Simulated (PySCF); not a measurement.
# Atomic calculation, with input and output: Rn²⁺

System: Rn²⁺, configuration 1s2 2s2 2p6 3s2 3p6 3d10 4s2 4p6 4d10 4f14 5s2 5p6 5d10 6s2 6p3 6d1, multiplicity 5.
Method: unrestricted BHandHLYP, aug-cc-pwCVTZ-PP with ECP60, scalar-relativistic core potential (PySCF).

## Key numbers

- outcome: converged
- total energy (valence electrons, under a core potential): −286.967512 hartree
- ⟨S²⟩: 6.001
- ⟨L²⟩: 6.02
- SCF iterations: 6
- hardware: 1 CPU thread, shared host
- CPU time: 4 s (integrals apart)

## Remarks

This is not the ground configuration of the species.

## Input file
```python
from pyscf import gto, scf, dft, mp, cc
mol = gto.M(atom="Rn 0 0 0", charge=2, spin=4, symmetry="D2h",
            basis="aug-cc-pwCVTZ-PP",
            ecp="aug-cc-pwCVTZ-PP")
mf = dft.UKS(mol, xc="BHANDHLYP")
mf.irrep_nelec = {'Ag': (4, 4), 'B1g': (2, 1), 'B2g': (1, 1), 'B3g': (1, 1), 'B1u': (2, 1), 'B2u': (2, 1), 'B3u': (2, 1)}
mf.kernel()
```

The script is an equivalent of what the driver set up; the driver started from orbitals of its own, so the log can be shorter than this script's would be, and it computed the properties (radii, ⟨L²⟩, response) afterwards. It held the occupations shell by shell, which the script's counts by irreducible representation don't always enforce.

## The program's output (extracts)
```
damping factor = 0
level_shift factor = 0
DIIS = <class 'pyscf.scf.diis.CDIIS'>
diis_start_cycle = 1
diis_space = 10
diis_damp = 0
SCF conv_tol = 1e-09
SCF conv_tol_grad = None
number electrons alpha = 14  beta = 10
XC functionals = BHANDHLYP
    A. D. Becke.,  J. Chem. Phys. 98, 1372 (1993)
    Defined through Gaussian implementation.
cycle= 1 E= -286.967418125446  delta_E= -0.00404  |g|= 0.0157  |ddm|= 0.284
cycle= 2 E= -286.967504275247  delta_E= -8.61e-05  |g|= 0.00606  |ddm|= 0.0264
cycle= 3 E= -286.967511226473  delta_E= -6.95e-06  |g|= 0.00123  |ddm|= 0.00938
cycle= 4 E= -286.967511763056  delta_E= -5.37e-07  |g|= 0.000127  |ddm|= 0.00183
cycle= 5 E= -286.96751177502  delta_E= -1.2e-08  |g|= 2.29e-05  |ddm|= 0.000193
cycle= 6 E= -286.967511775391  delta_E= -3.71e-10  |g|= 1.87e-06  |ddm|= 3.81e-05
converged SCF energy = -286.967511775391  <S^2> = 6.0010684  2S+1 = 5.0004274
```

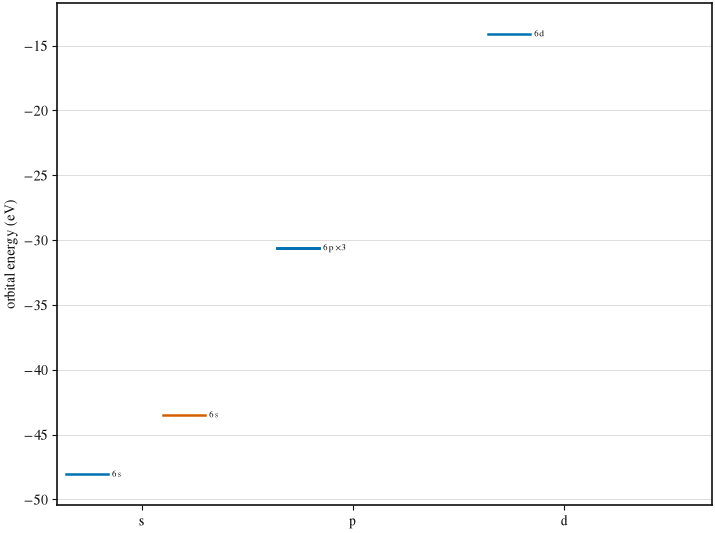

Fig. 1: Orbital energies of the mean field, from the top down to −48.1 eV, by angular momentum, α spin at the left of each column and β at the right; ×n counts the orbitals under one label. Empty levels that the record names by l alone aren't drawn. The highest filled orbital is 6d α at −14.1 eV, the lowest empty one p β at −23.3 eV.

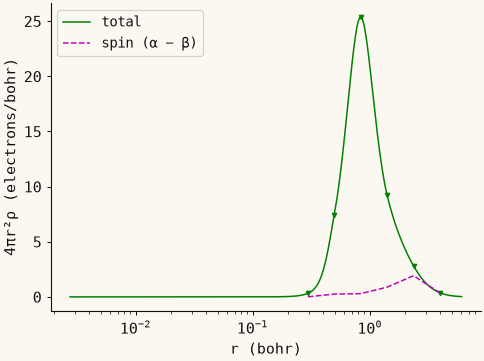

Fig. 2: Spherically averaged radial density 4πr²ρ of the mean field (valence electrons alone, under a core potential) and its spin part; markers are the stored points, which are sparse, and the line is a monotone interpolation between them. The largest stored value is 25.4 electrons/bohr at r = 0.84 bohr. Root-mean-square radii of the shells: 5s 0.827, 5p 0.931, 5d 1.14, 6s 1.91, 6p 2.33, 6d 3.49 bohr.
